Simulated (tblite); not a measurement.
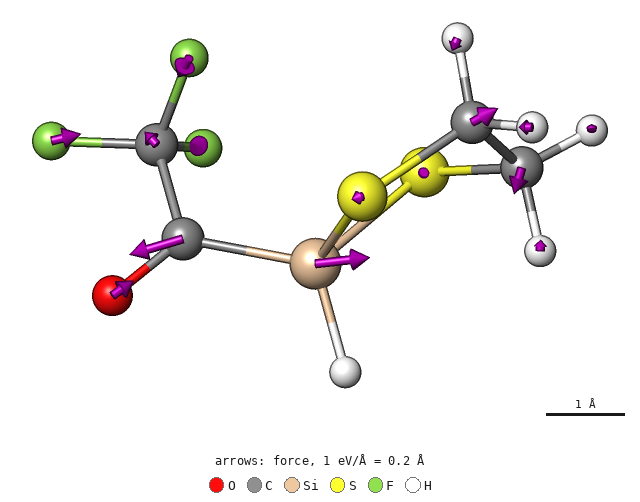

Starting geometry of C₄H₅F₃OS₂Si with the computed forces as purple arrows. The picture is a ball-and-stick view, seen from a free direction.

Method: GFN2-xTB geometry optimisation, gas phase in tblite 0.8.0. 

Question: What follows when this structure is relaxed?

Answer: It isn't relaxed: the largest force vector, on the Si atom, is 3.70 eV/Å. The final displacements have little in common with the starting forces (cosine between the two patterns 0.16). Over 105 geometry steps the energy falls by 16.6 kcal/mol. The atom that moves furthest after the best rigid fit is an F atom (0.79 Å). Largest moves by element: F 0.79 Å, H 0.68 Å, S 0.59 Å, O 0.55 Å, C 0.27 Å, Si 0.22 Å. Some distances before and after: C–Si 1.798 → 1.916 Å, C–F 1.384 → 1.330 Å, C–F 1.397 → 1.345 Å, S–Si 2.181 → 2.139 Å. Among the angles between lasting bonds that change: C–Si–H 115.7° → 105.8°, S–Si–S 93.3° → 101.3°, S–C–H 115.2° → 107.7°. Among other motions, torsion angles change about C–C by about 30°, C–Si by about 25°.

Run time: the GFN2-xTB geometry optimisation behind this (16 atoms in its input) needed 1.2 s (wall time) on one thread of Arm Neoverse V1, with a peak memory of 0.18 GiB. The host was shared with other jobs, which can slow a run.
